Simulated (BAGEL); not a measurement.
**triplet GeH2F−: levels of theory compared**

Aim: a comparison of 3 runs (ROHF/6-31G*, ROHF/def2-TZVPP, UHF/def2-TZVPP) of triplet GeH2F−. 

The results are computed with BAGEL 1.2.2.

## (1) The system as given

GeH2F− has 4 atoms, charge -1, and is taken as a triplet. SMILES of the parent species: `[F][GeH2-]`. The shape comes from GFN2-xTB, which is rough for such elements, and wasn't checked as a minimum. That shape belongs to the parent species and isn't relaxed for this state.

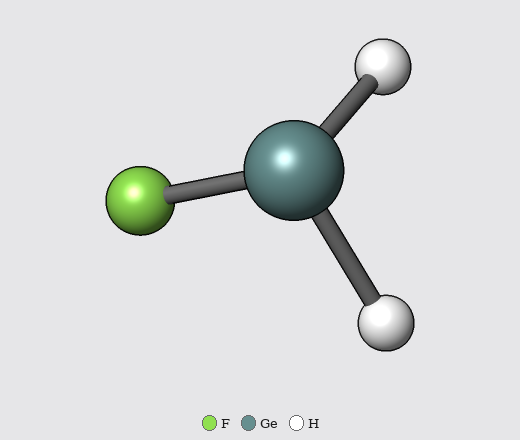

The structure, seen from a chosen angle (fluorine green, germanium teal, hydrogen white).

## (2) A single-point energy at ROHF/6-31G(d) (density fitting with qzvpp-jkfit, spherical functions) (run 1)

input.json reads:

```json
{ "bagel" : [

{
  "title" : "molecule",
  "basis" : "6-31gs.json",
  "df_basis" : "qzvpp-jkfit",
  "angstrom" : "true",
  "geometry" : [
    { "atom" : "F", "xyz" : [       0.083660,      -0.585730,       1.616660 ] },
    { "atom" : "Ge", "xyz" : [       0.551710,      -0.433670,      -0.262640 ] },
    { "atom" : "H", "xyz" : [      -1.254550,      -0.490040,      -0.992470 ] },
    { "atom" : "H", "xyz" : [       0.619180,       1.509430,      -0.361540 ] }
  ]
},

{
  "title" : "rohf",
  "charge" : -1,
  "nopen" : 2
},

{
  "title" : "print",
  "file" : "orbitals.molden",
  "orbitals" : "true"
}

]}
```

The basis set 6-31G* is read from a file made from the Basis Set Exchange's data (not shown).

Command:

```console
$ BAGEL_NUM_THREADS=1 BAGEL input.json > input.out
```

The program printed:

```text
* using 1 threads per process

  ===============================================================
  ===============================================================

  *** Geometry ***

  { "atom" : "F", "xyz" : [      0.158094,     -1.106869,      3.055045 ] },
  { "atom" : "Ge", "xyz" : [      1.042581,     -0.819518,     -0.496318 ] },
  { "atom" : "H", "xyz" : [     -2.370756,     -0.926041,     -1.875496 ] },
  { "atom" : "H", "xyz" : [      1.170081,      2.852409,     -0.683212 ] },

  Number of auxiliary basis functions:      379

  Since a DF basis is specified, we compute 2- and 3-index integrals:
    o Being stored without compression. Storage requirement is 0.008 GB

  Number of basis functions:       50
  Number of electrons      :       43

    * METHOD: MOLECULE                             0.11

  *** Open-shell HF ***

  === Nuclear Repulsion ===
    99.2737526979

      * DIIS with orbital gradients will be used.

  === ROHF iteration (6-31gs.json) ===
      0      -2175.33392704          0.04894310           0.05
      1      -2175.40818842          0.04206407           0.05
      2      -2175.46066310          0.02924906           0.05
      3      -2175.51141194          0.00210476           0.05
      4      -2175.51353993          0.00135851           0.05
      5      -2175.51472579          0.00073481           0.05
      6      -2175.51531312          0.00025225           0.05
      7      -2175.51553077          0.00016218           0.05
      8      -2175.51561995          0.00009367           0.05
      9      -2175.51566290          0.00003383           0.05
     10      -2175.51566125          0.00001423           0.05
     11      -2175.51566004          0.00000652           0.05
     12      -2175.51565932          0.00000185           0.05
     13      -2175.51565943          0.00000100           0.05
     14      -2175.51565941          0.00000052           0.05
     15      -2175.51565942          0.00000035           0.05
     16      -2175.51565943          0.00000027           0.05
     17      -2175.51565944          0.00000022           0.05
     18      -2175.51565944          0.00000017           0.05
     19      -2175.51565944          0.00000014           0.05
     20      -2175.51565944          0.00000011           0.05
     21      -2175.51565944          0.00000009           0.05
     22      -2175.51565944          0.00000006           0.05
     23      -2175.51565944          0.00000004           0.05
     24      -2175.51565944          0.00000002           0.05
     25      -2175.51565944          0.00000001           0.05
     26      -2175.51565944          0.00000001           0.05
     27      -2175.51565944          0.00000001           0.05
    * SCF iteration converged.

    * S^2 (ROHF) is 2.0000

    * Permanent dipole moment:
           (   -0.650873,     0.512519,     0.296429) a.u.

    * METHOD: ROHF                                 1.53

    * METHOD: PRINT                                0.00

  ===============================================================
```

Run time: 1.8 s. Hardware: 1 thread of Arm Neoverse V2, shared host; peak memory 0.081 GiB.

## (3) A single-point energy at ROHF/def2-TZVPP (density fitting with qzvpp-jkfit) (run 2)

job.json reads:

```json
{ "bagel" : [

{
  "title" : "molecule",
  "basis" : "tzvpp",
  "df_basis" : "qzvpp-jkfit",
  "angstrom" : true,
  "geometry" : [
    { "atom" : "F", "xyz" : [    0.083660,   -0.585730,    1.616660 ] },
    { "atom" : "Ge", "xyz" : [    0.551710,   -0.433670,   -0.262640 ] },
    { "atom" : "H", "xyz" : [   -1.254550,   -0.490040,   -0.992470 ] },
    { "atom" : "H", "xyz" : [    0.619180,    1.509430,   -0.361540 ] }
  ]
},
{
  "title" : "rohf",
  "charge" : -1,
  "nopen" : 2
},
{
  "title" : "print",
  "file" : "orbitals.molden",
  "orbitals" : true
}

]}
```

Command:

```console
$ BAGEL_NUM_THREADS=1 BAGEL job.json > job.out
```

The program printed:

```text
* using 1 threads per process

  ===============================================================
  ===============================================================

  *** Geometry ***

  { "atom" : "F", "xyz" : [      0.158094,     -1.106869,      3.055045 ] },
  { "atom" : "Ge", "xyz" : [      1.042581,     -0.819518,     -0.496318 ] },
  { "atom" : "H", "xyz" : [     -2.370756,     -0.926041,     -1.875496 ] },
  { "atom" : "H", "xyz" : [      1.170081,      2.852409,     -0.683212 ] },

  Number of auxiliary basis functions:      379

  Since a DF basis is specified, we compute 2- and 3-index integrals:
    o Being stored without compression. Storage requirement is 0.035 GB

  Number of basis functions:      107
  Number of electrons      :       43

    * METHOD: MOLECULE                             0.16

  *** Open-shell HF ***

  === Nuclear Repulsion ===
    99.2737526979

      * DIIS with orbital gradients will be used.

  === ROHF iteration (tzvpp) ===
      0      -2175.63857809          0.03954828           0.13
      1      -2175.70017670          0.03734104           0.13
      2      -2175.77135915          0.02828942           0.13
      3      -2175.86519562          0.00157628           0.13
      4      -2175.86836551          0.00101948           0.13
      5      -2175.87065644          0.00060550           0.13
      6      -2175.87191031          0.00034194           0.13
      7      -2175.87251030          0.00021799           0.13
      8      -2175.87286237          0.00014625           0.13
      9      -2175.87307007          0.00007068           0.13
[... 25 lines of this table left out ...]
     35      -2175.87306508          0.00000002           0.13
     36      -2175.87306508          0.00000001           0.13
     37      -2175.87306508          0.00000001           0.13
     38      -2175.87306508          0.00000001           0.13
    * SCF iteration converged.

    * S^2 (ROHF) is 2.0000

    * Permanent dipole moment:
           (   -0.688861,     0.527399,     0.363124) a.u.

    * METHOD: ROHF                                 5.40

    * METHOD: PRINT                                0.02

  ===============================================================
```

Run time: 6 s. Hardware: 1 thread of Arm Neoverse V2, shared host; peak memory 0.12 GiB.

## (4) A single-point energy at UHF/def2-TZVPP (density fitting with qzvpp-jkfit) (run 3)

input.json reads:

```json
{ "bagel": [

{
  "title": "molecule",
  "basis": "tzvpp",
  "df_basis": "qzvpp-jkfit",
  "angstrom": "true",
  "geometry": [
    { "atom": "F", "xyz": [    0.083660,   -0.585730,    1.616660 ] },
    { "atom": "Ge", "xyz": [    0.551710,   -0.433670,   -0.262640 ] },
    { "atom": "H", "xyz": [   -1.254550,   -0.490040,   -0.992470 ] },
    { "atom": "H", "xyz": [    0.619180,    1.509430,   -0.361540 ] }
  ]
},
{
  "title": "uhf",
  "charge": -1,
  "nopen": 2
},
{
  "title": "print",
  "file": "orbitals.molden",
  "orbitals": "true"
}

]}
```

Command:

```console
$ BAGEL_NUM_THREADS=1 BAGEL input.json > input.out
```

The program printed:

```text
* using 1 threads per process

  ===============================================================
  ===============================================================

  *** Geometry ***

  { "atom" : "F", "xyz" : [      0.158094,     -1.106869,      3.055045 ] },
  { "atom" : "Ge", "xyz" : [      1.042581,     -0.819518,     -0.496318 ] },
  { "atom" : "H", "xyz" : [     -2.370756,     -0.926041,     -1.875496 ] },
  { "atom" : "H", "xyz" : [      1.170081,      2.852409,     -0.683212 ] },

  Number of auxiliary basis functions:      379

  Since a DF basis is specified, we compute 2- and 3-index integrals:
    o Being stored without compression. Storage requirement is 0.035 GB

  Number of basis functions:      107
  Number of electrons      :       43

    * METHOD: MOLECULE                             0.16

  *** Open-shell HF ***

  === Nuclear Repulsion ===
    99.2737526979

      * DIIS with orbital gradients will be used.

  === UHF iteration (tzvpp) ===
      0      -2175.63857809          0.03954828           0.13
      1      -2175.70618163          0.03720810           0.13
      2      -2175.77930339          0.02805877           0.13
      3      -2175.87052818          0.00143443           0.13
      4      -2175.87354604          0.00088047           0.13
      5      -2175.87544492          0.00056149           0.13
      6      -2175.87665743          0.00037978           0.13
      7      -2175.87749979          0.00025873           0.13
      8      -2175.87813570          0.00016351           0.13
      9      -2175.87839289          0.00010269           0.13
[... 75 lines of this table left out ...]
     85      -2175.87856541          0.00000005           0.13
     86      -2175.87856541          0.00000002           0.13
     87      -2175.87856541          0.00000001           0.13
     88      -2175.87856541          0.00000001           0.13
    * SCF iteration converged.

    * S^2 (UHF) is 2.0493

    * Permanent dipole moment:
           (   -0.670629,     0.506008,     0.370390) a.u.

    * METHOD: UHF                                 11.92

    * METHOD: PRINT                                0.02

  ===============================================================
```

Wall time 12 s (1 thread of Arm Neoverse V2, shared host); peak memory 0.12 GiB.

## (5) The series

| run | level | energy (Eh) | ⟨S²⟩ | wall time |
| --- | --- | --- | --- | --- |
| 1 | ROHF/6-31G* (density fitting with qzvpp-jkfit, spherical functions) | -2175.515659 | 2.000 | 1.8 s |
| 2 | ROHF/def2-TZVPP (density fitting with qzvpp-jkfit) | -2175.873065 | 2.000 | 6 s |
| 3 | UHF/def2-TZVPP (density fitting with qzvpp-jkfit) | -2175.878565 | 2.049 | 12 s |

## (6) What came out

| quantity | value |
| --- | --- |
| run 3: total energy | -2175.87857 Eh |
| run 3: ⟨S²⟩ | 2.049 |

What this shows: Over the runs the total energy spans 9.875 eV. All runs together took 20 s, the longest 12 s.
